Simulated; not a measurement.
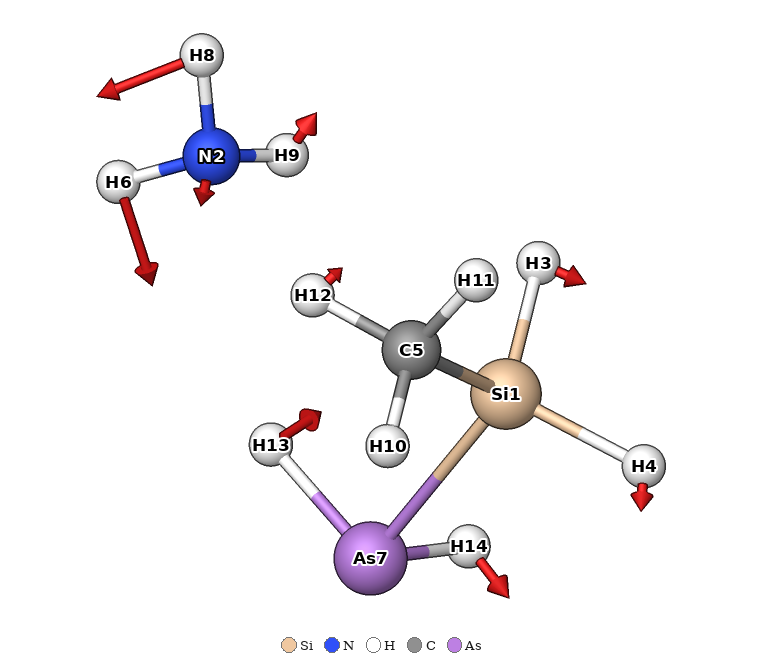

The arrows show one normal mode. Harmonic vibrations computed with RKS PBE0-D4/def2-TZVP at a stationary point of the same level.

At what wavenumber does it lie?

41 cm⁻¹; it is mode 1 of 36 counted from the lowest.

The PBE0-D4/def2-TZVP vibrational analysis behind this (14 atoms in its input) took 2 min of wall time on 8 threads of Arm Neoverse V2. The host was shared, so the time is rough. The program was a development build.
